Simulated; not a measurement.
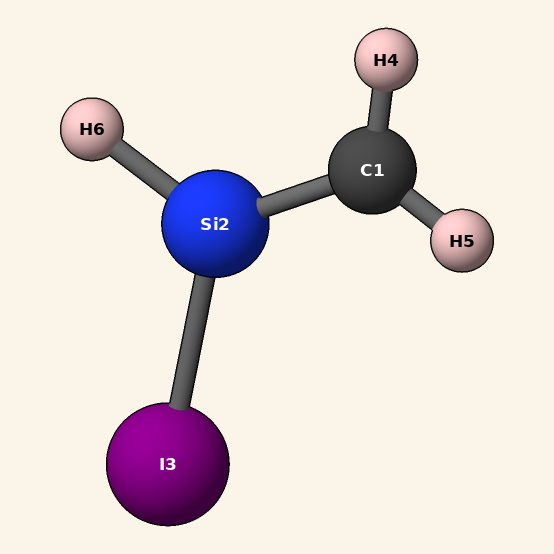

The questions are on Mulliken charges. Computed geometry: PBE0-D4/def2-TZVP optimisation. No frequency run is at hand to confirm it as a minimum. Level of theory: RKS PBE0-D4/def2-TZVP, core potentials on I.

Which atom carries the highest charge (most positive or least negative)?

Si2 (0.23 e).

And the lowest?

C1 (−0.47 e).

List the Mulliken charges.

```json
{"atom": "C1", "value (e)": "−0.47"}
{"atom": "Si2", "value (e)": "0.23"}
{"atom": "I3", "value (e)": "−0.10"}
{"atom": "H4", "value (e)": "0.15"}
{"atom": "H5", "value (e)": "0.16"}
{"atom": "H6", "value (e)": "0.03"}
```

Mulliken values depend strongly on the basis set and can even reverse the polarity of a bond.

Run time: the PBE0-D4/def2-TZVP run behind this (6 atoms in its input) took 19 s on 2 threads of Intel Xeon Platinum 8259CL. The host was shared with other jobs. The program was a development build.
